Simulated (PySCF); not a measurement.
SiN$_{2}$H$_{6}$: excited-state calculation

- system: SiN$_{2}$H$_{6}$
- method: TDA PBE0/pcSseg-2, vertical, gas phase, core orbitals frozen in the response (PySCF 2.14.0)

The run did not end well. The geometry comes from this level: GFN2-xTB.

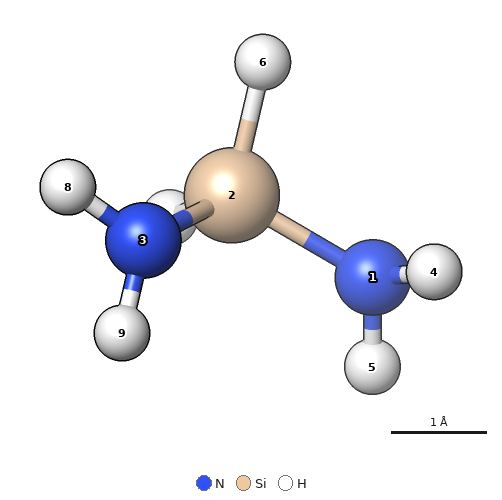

Figure 1. The structure (ball-and-stick view, seen at a tilt; atoms are numbered from 1 in the order of the input). Bond lengths as drawn: H–N 1.01 Å, H–Si 1.46 to 1.47 Å and N–Si 1.72 to 1.73 Å.

**What the run reported**

```csv
quantity,value
outcome,not converged
total energy,−302.206686 hartree
HOMO,−38.17 eV
LUMO,−37.73 eV
dipole moment,73.59 D
hardware,"1 CPU thread, shared host"
wall time,40 s
peak memory,0.69 GiB
```

**What went wrong**

Some settings of this run were drawn to be unusual or wrong. The run did not converge. At least one of its steps failed, so the values that rest on that step are not results.

**The input**
```
{"job": {"kind": "uv", "xc": "PBE0", "basis": "pcSseg-2", "nstates": 6, "ntriplets": 5, "tda": true, "scf": {"guess": "random", "max_cycle": 96}}, "charge": 0, "multiplicity": 1}
N      1.507952    -0.014291     0.232491
Si    -0.105777     0.582849     0.159556
N     -1.253052    -0.660824    -0.212607
H      1.710845    -0.748861     0.890450
H      2.011564    -0.178952    -0.623340
H     -0.471894     1.027746     1.500513
H     -0.037231     1.672508    -0.822326
H     -2.233242    -0.456084    -0.108468
H     -1.115603    -1.218096    -1.041450
```

The first line tells a small driver script what to run in PySCF; the rest is the geometry in Å.

Launch command:
```bash
OMP_NUM_THREADS=1 python <driver script> task.json out
```

**The program's output**
```
start from random orthonormal orbitals
final grid: 66144 points
cycle   1  E = -274.8056580218  dE = -2.930e+02  |g| = 3.400e+01  |ddm| = 2.279e+02
cycle   2  E = -282.4994729997  dE = -7.694e+00  |g| = 1.114e+01  |ddm| = 3.712e+01
cycle   3  E = -283.6501825965  dE = -1.151e+00  |g| = 2.809e+01  |ddm| = 3.707e+01
cycle   4  E = -297.3793948581  dE = -1.373e+01  |g| = 2.722e+01  |ddm| = 3.552e+00
cycle   5  E = -304.0854632892  dE = -6.706e+00  |g| = 2.648e+01  |ddm| = 9.492e-01
cycle   6  E = -303.9157082155  dE =  1.698e-01  |g| = 2.647e+01  |ddm| = 1.040e-01
cycle   7  E = -303.3659796937  dE =  5.497e-01  |g| = 2.652e+01  |ddm| = 8.275e-02
cycle   8  E = -303.2500096067  dE =  1.160e-01  |g| = 2.653e+01  |ddm| = 3.904e-02
cycle   9  E = -303.3030279397  dE = -5.302e-02  |g| = 2.652e+01  |ddm| = 1.214e-02
cycle  10  E = -300.6898562967  dE =  2.613e+00  |g| = 2.676e+01  |ddm| = 3.995e-01
[... 76 cycles left out ...]
cycle  87  E = -303.1439708447  dE =  4.835e-02  |g| = 2.574e+01  |ddm| = 3.151e-01
cycle  88  E = -304.7807776422  dE = -1.637e+00  |g| = 2.559e+01  |ddm| = 6.564e-01
cycle  89  E = -303.6499794377  dE =  1.131e+00  |g| = 2.569e+01  |ddm| = 4.533e+00
cycle  90  E = -303.8735239990  dE = -2.235e-01  |g| = 2.567e+01  |ddm| = 3.758e-01
cycle  91  E = -301.7939121477  dE =  2.080e+00  |g| = 2.588e+01  |ddm| = 4.764e-01
cycle  92  E = -284.5999672541  dE =  1.719e+01  |g| = 1.178e+01  |ddm| = 2.176e+01
cycle  93  E = -301.2677553764  dE = -1.667e+01  |g| = 2.597e+01  |ddm| = 2.205e+01
cycle  94  E = -302.3425610631  dE = -1.075e+00  |g| = 2.588e+01  |ddm| = 4.163e+00
cycle  95  E = -302.0684034325  dE =  2.742e-01  |g| = 2.591e+01  |ddm| = 1.162e+00
cycle  96  E = -302.2066856597  dE = -1.383e-01  |g| = 2.587e+01  |ddm| = 1.802e+00
SCF not converged, last energy = -302.2066856597
```

Hardware: one thread of Intel Xeon Platinum 8488C. The machine was shared with other jobs.
